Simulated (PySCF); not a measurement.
**NMR shielding calculation, with input and output: C3H6N2OSi**

System: C3H6N2OSi, SMILES [SiH3]Nc1ccno1.
Method: GIAO revPBE/pcSseg-1 NMR shielding, non-relativistic, IEF-PCM acetone (PySCF 2.14.0).

The geometry comes from this level: GFN2-xTB. Figures and captions count atoms from 1; the log counts them from 0 in places.

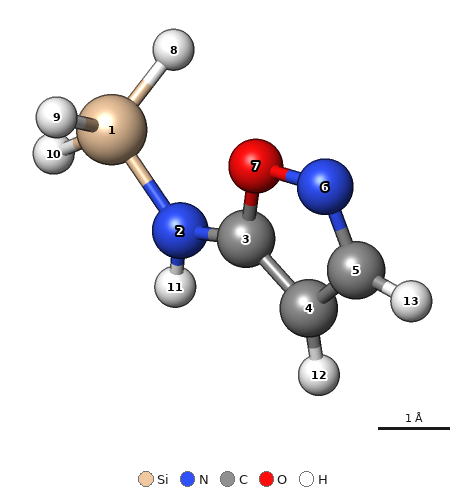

Fig. 1: The input geometry (ball-and-stick view, seen at a tilt; atoms are numbered from 1 in the order of the input).

Results in brief:

| quantity | value |
| --- | --- |
| outcome | converged |
| total energy | −591.935586 hartree |
| HOMO | −5.18 eV |
| LUMO | −0.74 eV |
| dipole moment | 5.02 D |
| isotropic shielding, Si | 403.7 ppm |
| isotropic shielding, N | −101.0 to 196.1 ppm |
| isotropic shielding, C | 11.6 to 98.8 ppm |
| isotropic shielding, O | −17.3 ppm |
| isotropic shielding, H | 23.8 to 27.1 ppm |
| hardware | 1 CPU thread, shared host |
| wall time | 10 s |
| peak memory | 0.6 GiB |

The input:
```
{"job": {"kind": "nmr", "xc": "revPBE", "basis": "pcSseg-1", "solvent": "acetone", "pop": false}, "charge": 0, "multiplicity": 1}
Si    -2.130553     0.934614     0.090741
N     -1.030010    -0.354261    -0.321937
C      0.290482    -0.276833    -0.039598
C      1.353312    -1.120905    -0.260351
C      2.441069    -0.414204     0.286830
N      2.071786     0.732033     0.783693
O      0.718841     0.829186     0.583821
H     -1.711720     2.148012    -0.605471
H     -2.125861     1.109266     1.540575
H     -3.397322     0.404128    -0.410691
H     -1.305237    -1.202631    -0.785965
H      1.350165    -2.079561    -0.733272
H      3.470661    -0.708358     0.329501
```

The first line tells a small driver script what to run in PySCF; the rest is the geometry in Å.

Launch command:
```bash
OMP_NUM_THREADS=1 python <driver script> task.json out
```

Output:
```
coarse grid: 11816 points
cycle   1  E = -591.8086770991  dE =  1.084e+00  |g| = 5.760e-01  |ddm| = 3.538e+00
cycle   2  E = -591.7281239653  dE =  8.055e-02  |g| = 8.477e-01  |ddm| = 1.137e+00
cycle   3  E = -591.8755825011  dE = -1.475e-01  |g| = 1.299e-01  |ddm| = 6.806e-01
cycle   4  E = -591.8783602673  dE = -2.778e-03  |g| = 5.751e-02  |ddm| = 1.203e-01
cycle   5  E = -591.8789453227  dE = -5.851e-04  |g| = 1.755e-02  |ddm| = 4.542e-02
cycle   6  E = -591.8790018055  dE = -5.648e-05  |g| = 5.645e-03  |ddm| = 1.655e-02
cycle   7  E = -591.8790082140  dE = -6.408e-06  |g| = 2.027e-03  |ddm| = 5.652e-03
final grid: 110976 points
cycle   8  E = -591.9355233729  dE = -9.325e-06  |g| = 1.870e-02  |ddm| = 3.843e-02
cycle   9  E = -591.9352732742  dE =  2.501e-04  |g| = 4.176e-02  |ddm| = 3.516e-02
cycle  10  E = -591.9355833476  dE = -3.101e-04  |g| = 3.544e-03  |ddm| = 2.461e-02
cycle  11  E = -591.9355860133  dE = -2.666e-06  |g| = 8.159e-04  |ddm| = 3.492e-03
cycle  12  E = -591.9355861304  dE = -1.171e-07  |g| = 3.717e-04  |ddm| = 8.240e-04
cycle  13  E = -591.9355861629  dE = -3.249e-08  |g| = 8.948e-05  |ddm| = 3.273e-04
cycle  14  E = -591.9355861646  dE = -1.671e-09  |g| = 3.388e-05  |ddm| = 1.015e-04
cycle  15  E = -591.9355861648  dE = -2.412e-10  |g| = 1.173e-05  |ddm| = 3.748e-05
```

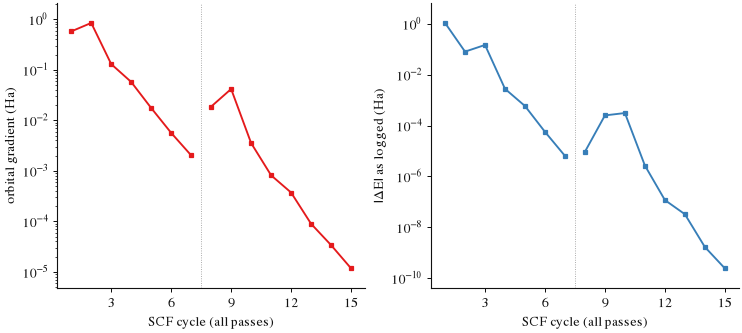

Fig. 2: Convergence of the self-consistent field: orbital gradient and size of the energy change against the SCF cycle. The dotted line marks the change from a coarse to the final integration grid. The first 7 cycles use a coarse grid, the final grid takes over at cycle 8, and the field converges after 15 cycles in all.

```
converged SCF energy = -591.9355861648

GIAO shielding tensors (ppm)
atom      isotropic    diamagn.    paramagn.     s11        s22        s33       span
  0 Si     403.651     880.569    -476.918    365.866    398.461    446.626     80.760
  1 N      196.147     325.746    -129.599    130.581    208.259    249.600    119.019
  2 C       11.627     251.472    -239.845    -54.992      4.082     85.792    140.785
  3 C       98.813     252.416    -153.602     51.461     97.590    147.390     95.929
  4 C       33.283     250.184    -216.900    -64.824     41.001    123.673    188.497
  5 N     -100.974     320.855    -421.829   -257.429    -82.774     37.281    294.710
  6 O      -17.311     401.415    -418.726    -87.609    -82.412    118.087    205.696
  7 H       26.753      29.590      -2.837     23.577     24.925     31.756      8.179
  8 H       26.745      29.532      -2.786     23.567     24.905     31.764      8.196
  9 H       27.008      28.834      -1.826     23.534     25.728     31.763      8.228
 10 H       27.113      33.445      -6.332     18.884     26.788     35.667     16.783
 11 H       26.328      32.277      -5.949     23.583     26.780     28.620      5.037
 12 H       23.758      28.813      -5.055     22.826     23.259     25.189      2.363
```

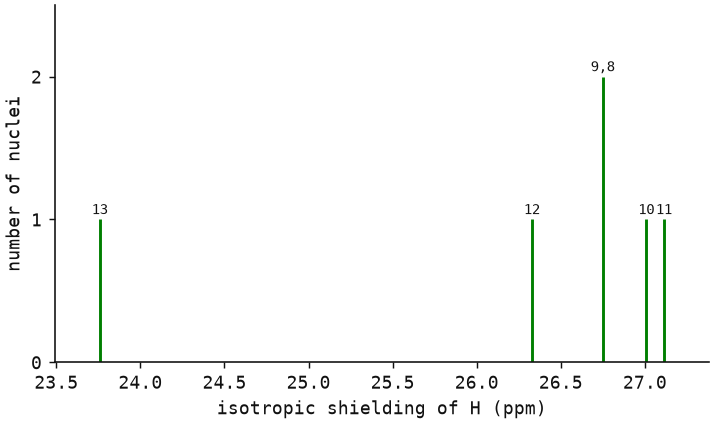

Fig. 3: Isotropic shieldings of the hydrogen nuclei in this fixed geometry, labelled by atom number; shielding grows to the right, so chemical shift grows to the left. The least shielded is H13 (23.8 ppm), the most shielded H11 (27.1 ppm).

Hardware used: one thread of Arm Neoverse V2. The machine was shared with other jobs.
